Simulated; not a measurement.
# Ta2Ni: a trial structure relaxed

Aim: relax Ta2Ni from this start, beta-cristobalite type (Fd-3m, No. 227), and see where it ends.

Program: an electronic-structure code. Level of theory: DFT PBE, scalar-relativistic, plane waves, PAW. These are calculated values, not measurements.

### Step 1. The structure to begin with

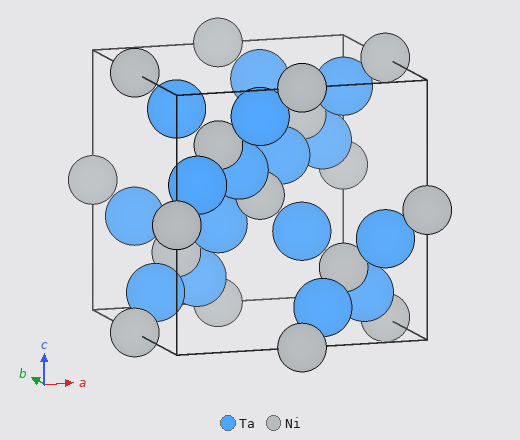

The starting structure, seen slightly off an axis (tantalum blue, nickel light grey). The cell drawn here is the conventional one.

Coordinates:

```cif
data_structure
_symmetry_space_group_name_H-M 'P 1'
_symmetry_Int_Tables_number 1
_cell_length_a 5.4310
_cell_length_b 5.4310
_cell_length_c 5.4310
_cell_angle_alpha 60.000
_cell_angle_beta 60.000
_cell_angle_gamma 60.000
_cell_volume 113.27
loop_
_atom_site_label
_atom_site_type_symbol
_atom_site_fract_x
_atom_site_fract_y
_atom_site_fract_z
_atom_site_occupancy
Ta1 Ta 0.62500 0.62500 0.62500 1
Ta2 Ta 0.12500 0.62500 0.62500 1
Ta3 Ta 0.62500 0.62500 0.12500 1
Ta4 Ta 0.62500 0.12500 0.62500 1
Ni1 Ni 0.50000 0.50000 0.50000 1
Ni2 Ni 0.75000 0.75000 0.75000 1
```

### Step 2. A first look at the start

input.yaml

```yaml
crystal:
  lattice:
    - [0.0, 3.8402966354, 3.8402966354]
    - [3.8402966354, 0.0, 3.8402966354]
    - [3.8402966354, 3.8402966354, 0.0]
  atoms:
    - { symbol: Ta, position: [0.625, 0.625, 0.625] }
    - { symbol: Ta, position: [0.125, 0.625, 0.625] }
    - { symbol: Ta, position: [0.625, 0.625, 0.125] }
    - { symbol: Ta, position: [0.625, 0.125, 0.625] }
    - { symbol: Ni, position: [0.5, 0.5, 0.5], spin: 2.0 }
    - { symbol: Ni, position: [0.75, 0.75, 0.75], spin: 2.0 }
basis:
  ecutwfc: 420
kpoints:
  mp_grid: { grid: [4, 4, 4] }
hamiltonian:
  xc: pbe
scf:
  occupations: { method: gaussian, width: 0.1 }
  lower_state_search: "off"
output:
  forces: true
  stress: true
  eigenvalues: true
  populations: true
magnetization:
  spin_polarized: true
```

Command:

```sh
dft run input.yaml --threads 1 --pin off --max-ram 2560MiB --backend cpu --events-out ev --progress --plain --runs-dir out
```

Log (excerpt; [...] marks lines left out):

```text
Warning: RAYON_NUM_THREADS=1 ignored (pool sized by the plan → 1); use --threads N
[...]
Pseudopotentials: kind: paw
Pseudopotential: Ta, paw, valence charge 13, recommended cutoff 420 eV (normal), Ta.paw
Pseudopotential: Ni, paw, valence charge 18, recommended cutoff 420 eV (normal), Ni.paw
Functional definition: PBE
[...]
Crystal: 6 atoms, lattice volume = 113.272 Å³
Basis set: ecut = 420 eV, 2229 PW (Γ), exchange–correlation on 80×80×80 points (8 copies of the dense FFT grid, shifted against one another)
Bands: 56, of which v1, the nominal top of the filled ones, is band 44 counted from 1 (43 counted from 0)
Symmetry: 48 space group operations
Space group: Fd-3m (ITA 227), of the structure as read, at distance tolerance 4.8e-5 Å
Magnetic group: BNS 227.128 (UNI 1630), of the structure as read, at distance tolerance 4.8e-5 Å
k-points: 8 of 64
[...]
WARN: the starting moments were not kept: the SCF closed with an absolute magnetisation of 1.8e-5 μB, where they sum to 4 μB in size (2 sites). That is at most 0.1 of that sum. Measured as dr2_m measures the in/out step, that magnetisation stands 1.6e-11 eV from none, at or under the [...]
--- Forces (eV/Å), atoms counted from 1 ---
  atom   1  Ta     0.00000000    -0.00000000    -0.00000000
  atom   2  Ta     0.00000000     0.00000000     0.00000000
  atom   3  Ta     0.00000000    -0.00000000    -0.00000000
  atom   4  Ta     0.00000000    -0.00000000     0.00000000
  atom   5  Ni     0.00000000    -0.00000000     0.00000000
  atom   6  Ni     0.00000000    -0.00000000     0.00000000
[...]
--- Stress (GPa, compression-positive) ---
      248.821915      -0.000000       0.000000
       -0.000000     248.821915       0.000000
        0.000000      -0.000000     248.821915
  P = ⅓ Tr σ = 248.8219 GPa (2488.219 kbar)
--- Band table (eV; the first three rows and the last of 16) ---
[...]
--- Löwdin populations: 6 sites ---
  site symbol       q [e]    m [muB]
     0     Ta     13.1915    -0.0000
     1     Ta     13.1915    -0.0000
     2     Ta     13.1915    -0.0000
     3     Ta     13.1915    -0.0000
     4     Ni     17.3854    -0.0000
     5     Ni     17.3854    -0.0000
  spilling = 0.005262 (of n_electrons = 88.000000)
```

Run time: 10 s. Hardware: 1 thread of Intel Xeon Platinum 8488C (Sapphire Rapids), shared host; peak memory 0.48 GiB.

By site:

```
atom  Löwdin electrons
 Ta1             13.19
 Ta2             13.19
 Ta3             13.19
 Ta4             13.19
 Ni5             17.39
 Ni6             17.39
```

The Löwdin counts miss 0.46 of the 88 electrons, which the atomic orbitals do not span, so they are no charges.

The probe gives pressure 248.8 GPa, largest force 0.00 eV/Å, gap on this mesh none (metal). With stress or forces this large, a rough relaxation on a coarse mesh goes ahead of the careful one.

(Continued in part 2 of 3.)
